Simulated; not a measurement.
## Single-point calculation of Rb

- system: Rb (P6₃/mmc, 2 atoms in the cell)
- method: DFT, PBEsol, PAW with the program's default frozen-core files, scalar-relativistic, no spin polarisation

It belongs to a series of runs on one base structure; here: volume scaled by 0.4, PAW files, ecut 300. Figures and captions count atoms from 1; the log counts them from 0 in places.

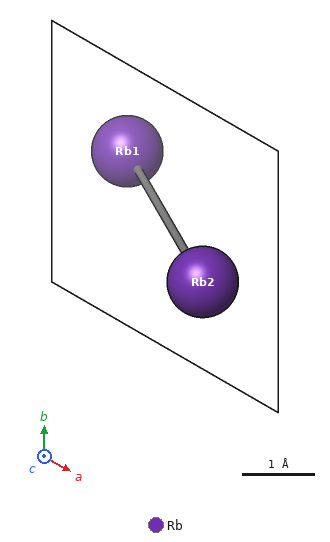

*The structure (ball-and-stick view of the cell of the calculation, along the c axis; atoms are numbered from 1 in the order of the input). An atom can appear more than once, as a periodic image.*

Near neighbours in the periodic cell (some may lie outside the picture): Rb has 12 Rb at 3.66 to 3.68 Å.

Summary

```csv
quantity,value
outcome,converged
space group (tolerance 0.01 Å),P6₃/mmc (194)
electrons treated,18
free energy,−6431.9797 eV
Fermi energy,8.505 eV
pressure,11.53 GPa
largest force (length of the vector),under 0.001 eV/Å
hardware,"1 thread of Arm Neoverse V1, 112 GiB of memory available, shared host"
wall time,2.8 s
peak memory,0.3 GiB
```

Warnings of the run: the cutoff is below the recommended one.

The input
```yaml
crystal:
  lattice:
    - [3.6758756666, 0.0, 0.0]
    - [-1.8379378333, 3.1834017084, 0.0]
    - [0.0, 0.0, 5.9549185798]
  atoms:
    - { symbol: Rb, position: [0.3333333333, 0.6666666667, 0.25] }
    - { symbol: Rb, position: [0.6666666667, 0.3333333333, 0.75] }
kpoints:
  mp_grid: { grid: [10, 10, 6] }
scf:
  occupations: { method: fermi_dirac, width: 0.05 }
hamiltonian:
  xc: pbesol
  pseudopotentials: { kind: paw }
output:
  forces: true
  stress: true
  eigenvalues: true
  write_density: true
  write_potential: true
  elf: true
  volumetric_format: npy
basis:
  ecutwfc: 300
```

Launched with:
```bash
dft run input.yaml --threads 1 --pin off --max-ram 2048MiB --backend cpu --events-out ev --progress --plain --runs-dir out
```

Log
```
Warning: basis.ecutwfc = 300 eV is below the records' recommended 420 eV, and the density's cutoff is lower with it unless basis.ecutrho_ratio is high enough to keep the records' density cutoff: compare with a run at a higher cutoff
Engine: dft, aarch64-unknown-linux-gnu
Pseudopotentials: kind: paw
Pseudopotential: Rb, paw, valence charge 9, recommended cutoff 420 eV (normal), Rb.paw
Functional definition: PBEsol
  exchange = pbesol_x
  correlation = pbesol_c
Crystal: 2 atoms, lattice volume = 69.683 Å³
Basis set: ecut = 300 eV, 833 PW (Γ), exchange–correlation on 48×48×72 points (8 copies of the dense FFT grid, shifted against one another)
Bands: 13, of which v1, the nominal top of the filled ones, is band 9 counted from 1 (8 counted from 0)
Symmetry: 24 space group operations
Space group: P63/mmc (ITA 194), of the structure as read, at distance tolerance 4.1e-5 Å
k-points: 56 of 600
Non-local potential: Rb, projectors of the file, l = 0: 3, l = 1: 2, l = 2: 2
PAW form: soft (Blöchl's): semilocal exchange-correlation on the pseudo side does not see the compensation charge
PAW frozen core: Rb, regenerated for the run's functional, and the local potential with it (the file was generated under x = pbe(κ = 0.804, μ = 0.2195149727645171), c = pbe(β = 0.06672455060314922))
PAW one-centre angular grid: Rb, 110 points (default); XC on 64 Gauss nodes
Initial density: superposition of atomic densities (neutral atoms: chi_scale 0, normalization atom), corrected by the library's trained network
Initial wavefunctions: pseudopotential atomic-orbital guess
Functional: x = pbesol(κ = 0.804, μ = 0.12345679012345678), c = pbesol(β = 0.046)
SCF iter   1: F=—  HF=-6431.980527 eV  |F-HF|=—  |Δ(HF+E_count)|=         —  Δρ=1.91e-3  dr2=2.85e-3  ethr=1.77e-3  ⟨swp⟩=5.7  Hψ=4445  notcnv=0
preconditioner: auto → Kerker (q_TF=auto, 2.177 Å⁻¹)  [metal: Δε(μ)=0.017 eV  Ē_g=13.179 eV  σ=0.050 eV  W_gap=0.09  n_scr=10 (ndim 8)  ℏωp=16.6 eV  f_vac=0.000  D(μ)=1.80/eV (n_scr^D=10)]
SCF iter   2: F=—  HF=-6431.979888 eV  |F-HF|=—  |Δ(HF+E_count)|=   6.38e-4  Δρ=1.36e-3  dr2=1.80e-3  ethr=1.58e-5  ⟨swp⟩=2.2  Hψ=1510  notcnv=0
SCF iter   3: F=—  HF=-6431.979660 eV  |F-HF|=—  |Δ(HF+E_count)|=   2.28e-4  Δρ=4.10e-4  dr2=1.24e-4  ethr=1.00e-5  ⟨swp⟩=2.4  Hψ=1238  notcnv=0
SCF iter   4: F=—  HF=-6431.979685 eV  |F-HF|=—  |Δ(HF+E_count)|=   2.49e-5  Δρ=3.28e-4  dr2=8.25e-5  ethr=6.90e-7  ⟨swp⟩=1.0  Hψ=728  notcnv=0
SCF iter   5: F=—  HF=-6431.979659 eV  |F-HF|=—  |Δ(HF+E_count)|=   2.56e-5  Δρ=6.60e-5  dr2=4.48e-6  ethr=4.58e-7  ⟨swp⟩=2.1  Hψ=1156  notcnv=0
SCF iter   6: F=—  HF=-6431.979659 eV  |F-HF|=—  |Δ(HF+E_count)|=   4.12e-7  Δρ=1.86e-5  dr2=3.84e-7  ethr=2.49e-8  ⟨swp⟩=2.6  Hψ=1298  notcnv=0
SCF iter   7: F=-6431.979659 eV  HF=-6431.979659 eV  |F-HF|=5.48e-8  |Δ(HF+E_count)|=   6.51e-8  Δρ=8.86e-6  dr2=8.81e-8  ethr=5.56e-10  ⟨swp⟩=8.4  Hψ=4485  notcnv=0
SCF 1 converged in 7 iterations: F = -6431.979659 eV  dr2 = 8.81e-8
  greatest PAW one-centre occupation: 0.977 electrons in one spin orbital (limit 2), on the Rb atom at site 1 (counted from 0), in its partial waves of l = 0
```

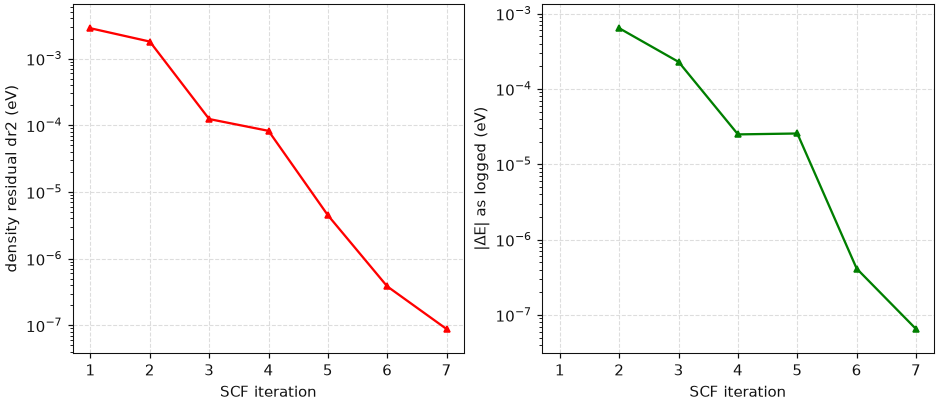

*Convergence of the self-consistent field: density residual dr2 and size of the energy change against the SCF iteration.*

The residual falls at every step.

```
SCF converged after 7 iterations
Free energy (F): -6431.979659 eV
Harris-Foulkes:  -6431.979659 eV  (|F-HF|=5.48e-8)
Internal energy: -6431.964397 eV  (E = F + TS)
E sigma→0 (E₀):  -6431.972028 eV
Entropy (-TS):   -0.015262 eV (-7.631 meV/atom)
Fermi energy:    8.505098 eV
--- Per-component energies (eV) ---
  E_band       = -123.221660
  E_kinetic    = 388.812652
  E_local      = -973.344159  (includes V_loc(G=0)·N_el)
  E_nonlocal   = 352.545720
  E_hartree    = 229.722087
  E_xc         = -259.646116
  E_vxc        = -274.252304  (∫ρ·V_xc dr)
  E_paw        = -5138.916240  (= ΣΔE_a)
  E_vpaw       = -76.419405  (= ΣTr[D̂ρ^β])
  E_aug_tail   = -0.000009  (compensation charges beyond the density's cutoff)
  E_ewald      = -1031.385674
  E_core_change = 0.247341  (= ΣΔE_core)
  E_smearing   = -0.015262  (= −TS)
  E_closure    = -0.000000  (closes the sum)
  Σ components = -6431.979659   (vs F -6431.979659, Δ=0.00e0)
--- Forces (eV/Å), atoms counted from 1 ---
  atom   1  Rb     0.00000000     0.00000000     0.00000000
  atom   2  Rb     0.00000000    -0.00000000     0.00000000
  max |Σ_I F_I| component: 1.39e-17 eV/Å
--- Stress (GPa, compression-positive) ---
       11.384179       0.000000       0.000000
        0.000000      11.384179       0.000000
        0.000000       0.000000      11.828759
  P = ⅓ Tr σ = 11.5324 GPa (115.324 kbar)
--- Band table (eV; the first three rows and the last of 56) ---
  k-point 0: bands = ["-20.7168", "-20.4843", "-5.6802", "-4.2500", "-4.2500", "-4.0544", "-4.0544", "-4.0355", "5.4096", "8.0191", "11.2909", "12.3566", "12.3566"]
  k-point 1: bands = ["-20.7017", "-20.5004", "-5.5861", "-4.2371", "-4.2371", "-4.1680", "-4.0677", "-4.0677", "5.6390", "7.9614", "11.1157", "12.2744", "12.2900"]
  k-point 2: bands = ["-20.6603", "-20.5440", "-5.3200", "-4.5083", "-4.2018", "-4.2018", "-4.1040", "-4.1040", "6.2470", "7.6665", "10.9200", "11.6907", "12.2443"]
  k-point 55: bands = ["-20.4393", "-20.4393", "-5.3654", "-5.3654", "-4.9598", "-4.9598", "-4.3016", "-4.3016", "9.2049", "9.2049", "9.9974", "9.9974", "11.0931"]
```

File rho_z.tsv
```
# z_ang	rho[e/angstrom^3]
# format = dft-planar-average/11
# lattice	3.675875667	0.000000000	0.000000000
# lattice	-1.837937833	3.183401708	0.000000000
# lattice	0.000000000	0.000000000	5.954918580
# sites	2
# site	37	0.000000000	2.122267806	1.488729645
# site	37	1.837937833	1.061133903	4.466188935
0.000000	5.936074e-2
0.165414	6.439875e-2
0.330829	8.203365e-2
0.496243	1.195593e-1
0.661658	1.853595e-1
0.827072	2.784643e-1
0.992486	3.781489e-1
1.157901	4.525723e-1
1.323315	4.871812e-1
1.488730	4.948179e-1
1.654144	4.871812e-1
1.819558	4.525723e-1
1.984973	3.781489e-1
2.150387	2.784643e-1
2.315802	1.853595e-1
2.481216	1.195593e-1
2.646630	8.203365e-2
2.812045	6.439875e-2
2.977459	5.936074e-2
3.142874	6.439875e-2
3.308288	8.203365e-2
3.473703	1.195593e-1
3.639117	1.853595e-1
3.804531	2.784643e-1
3.969946	3.781489e-1
4.135360	4.525723e-1
4.300775	4.871812e-1
4.466189	4.948179e-1
4.631603	4.871812e-1
4.797018	4.525723e-1
4.962432	3.781489e-1
5.127847	2.784643e-1
5.293261	1.853595e-1
5.458675	1.195593e-1
5.624090	8.203365e-2
5.789504	6.439875e-2
```

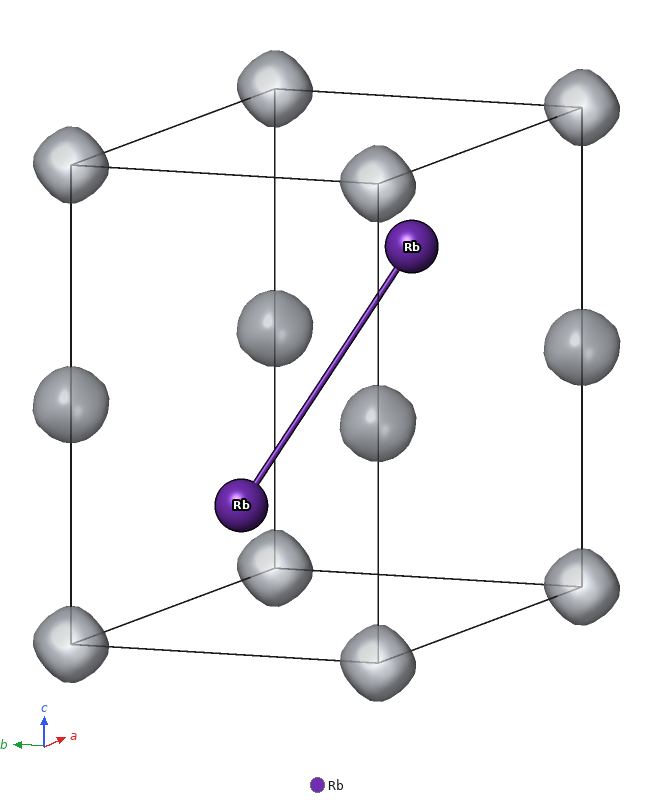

*Isosurface of the electron localisation function at 0.4 (grey), seen at an oblique angle. Core shells and regions of very low density are left out. Sticks mark near contacts. The outline is the cell set on symmetry axes.*

Along the contacts the grid gives the following. Rb–Rb (3.66 Å): the ELF is about 0.05 at the midpoint; no shared electron pair. Core electrons are frozen (PAW), so the fields are smoothed inside the atomic spheres.

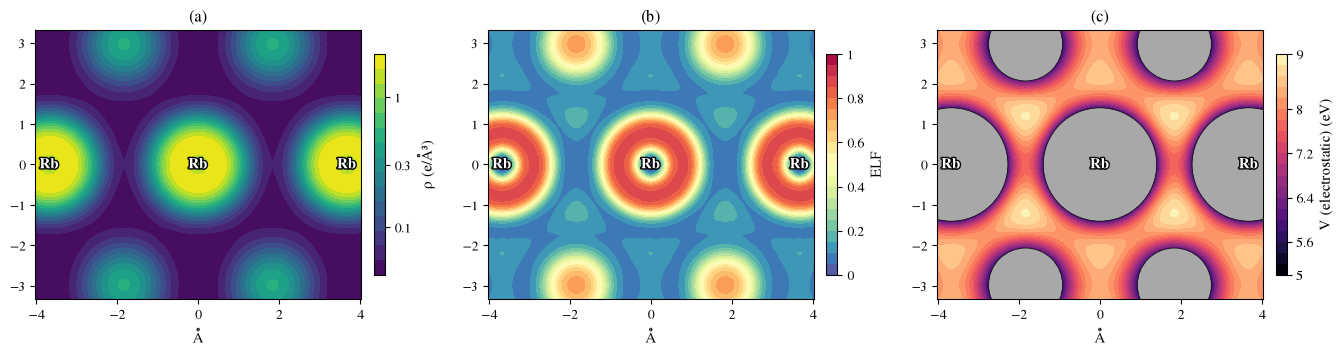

*(a) valence electron density; (b) electron localisation function; (c) electrostatic potential energy of an electron on the (100) plane of the conventional cell. Grey discs, where drawn, cover atomic cores.*

The section cuts through Rb sites. Rb–Rb (3.68 Å): the density is about 0.06 e/Å³ at the midpoint; the ELF is about 0.05 at the midpoint (no localised pair between them). Away from the nuclei the density in this plane falls to 0.04 e/Å³ at its lowest. The strong features right at Rb lie inside the PAW spheres (semicore, d or f shells) and say nothing about bonding. Outside the cores the potential energy rises away from the atoms and is highest about 2.1 Å from the nearest atoms; outside the discs it spans about 3 eV, and its zero is arbitrary.

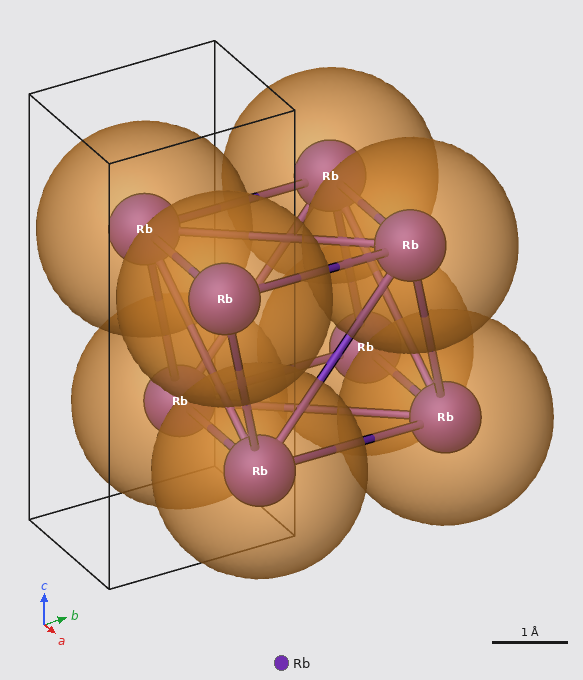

*Isosurface of the valence electron density at 0.1 e/Å³ (orange), seen slightly off an axis. Sticks mark near contacts. The outline is the cell set on symmetry axes.*

At this value the density breaks into separate islands; it holds about 85 % of the electrons treated as valence (semicore included). It is pinched off along the Rb–Rb (3.66 Å) contacts. On the grid the lowest density along these lines, outside the cores, is 0.06 e/Å³ (Rb–Rb, 3.66 Å).
